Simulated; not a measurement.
# Band structure of SiSe₂

A single layer of SiSe₂ with a hexagonal cell, 2.9 Å from its lowest to its highest nuclei, with a = 3.508 Å in the plane. These bands were taken from a PBE calculation by the program (a plane-wave cutoff of 420 eV and 6 × 6 × 1 k-points). Dots are the computed points. Zero is the top of the valence band.

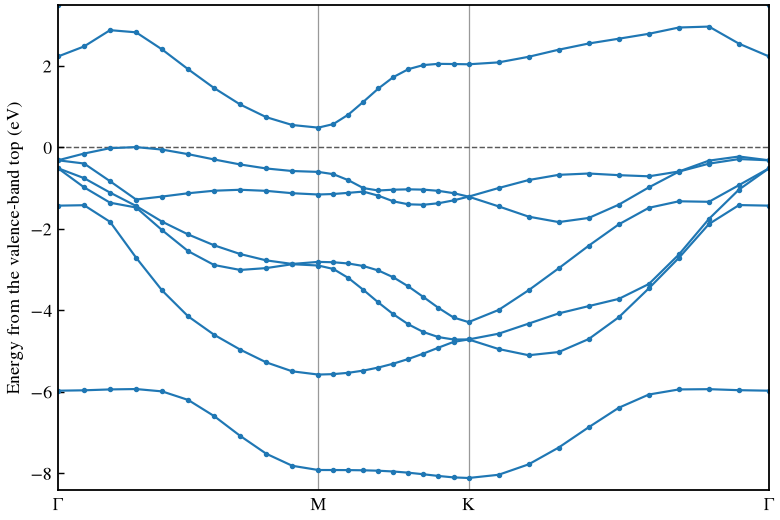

Along this path the valence-band top lies between Γ and M (about 30 % of the way from Γ) and the conduction-band bottom at M. That makes an indirect gap of 0.48 eV. Vertical transitions start at 1.09 eV, at M. The uppermost set of filled bands, five in number, spans 5.6 eV on these lines. A gap of 0.4 eV parts them from the next set. PBE as a rule gives too small a gap, so the measured one is probably larger. Spin–orbit coupling isn't included.

```
point  highest filled (eV)  lowest empty (eV)  difference (eV)
    Γ                −0.32               2.22             2.55
    M                −0.61               0.48             1.09
    K                −1.22               2.03             3.25
```

Run time: 2.6 s on 4 threads of Arm Neoverse V1, shared host (SCF and bands, PBE, SiSe2, 3 atoms, k-mesh 6×6×1, cutoff 420 eV).
